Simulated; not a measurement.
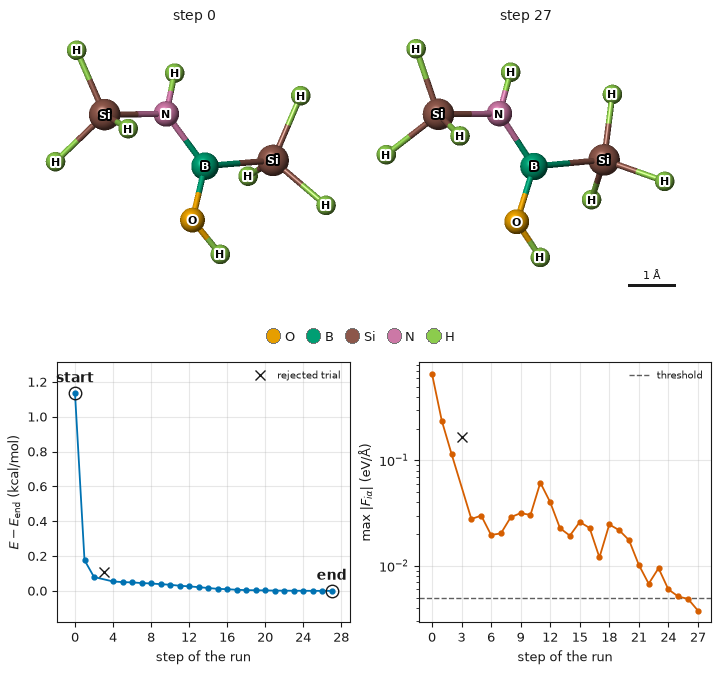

First and last geometry of a relaxation of BSi2NH8O, with the history of the run. Style: ball-and-stick. Shown from a free direction.

The start comes from PBE-D4/def2-SVP.

Computed with an electronic-structure code, RKS PBE0-D4/def2-TZVP.

Input
```yaml
crystal:
  periodic: [false, false, false]
  atoms:
    - {symbol: O, position_ang: [-1.611799, -0.175079, 0.376384]}
    - {symbol: B, position_ang: [-0.247973, -0.366918, 0.271482]}
    - {symbol: Si, position_ang: [0.710307, -2.013671, 1.018016]}
    - {symbol: N, position_ang: [0.471517, 0.646574, -0.423940]}
    - {symbol: Si, position_ang: [-0.268255, 2.089795, -1.147466]}
    - {symbol: H, position_ang: [-2.063675, -0.878054, 0.870550]}
    - {symbol: H, position_ang: [2.124464, -1.703030, 1.445367]}
    - {symbol: H, position_ang: [0.795524, -3.118205, -0.008999]}
    - {symbol: H, position_ang: [-0.012282, -2.592192, 2.212993]}
    - {symbol: H, position_ang: [1.484559, 0.542966, -0.509251]}
    - {symbol: H, position_ang: [-1.274483, 1.722538, -2.201106]}
    - {symbol: H, position_ang: [0.854190, 2.866823, -1.778949]}
    - {symbol: H, position_ang: [-0.941595, 2.943652, -0.110483]}
basis:
  gaussian: {orbitals: def2-TZVP}
hamiltonian: {xc: pbe0, dispersion: d4}
relax: {f_tol: 0.005, max_steps: 150}
```

Run as
```bash
dft run in.yaml --threads 4 --pin off --events-out ev --progress --plain --max-ram 10444MiB
```

Q: What do the curves and the structures tell?

A: It converged. H9 moves most after the best rigid fit: 0.63 Å. Largest moves by element: H 0.63 Å, O 0.22 Å, N 0.07 Å, B 0.07 Å, Si 0.07 Å. Among the contacts that change: N4–Si5 1.776 → 1.747 Å, Si3–H7 1.510 → 1.491 Å, Si5–H11 1.503 → 1.484 Å, Si5–H12 1.504 → 1.486 Å. Among other motions, groups turn about B2–Si3 by about 30°. After 26 accepted moves (27 points after the start) the energy has fallen by 1.13 kcal/mol. The largest force component goes from 0.66 to 0.0038 eV/Å. The line search rejected the trial step at point 3 of the run, counted from 0.

Run time: the PBE0-D4/def2-TZVP relaxation behind this (13 atoms in its input) took 1.8 min on 4 threads of Arm Neoverse V1. The host was shared, and the program was a development build.
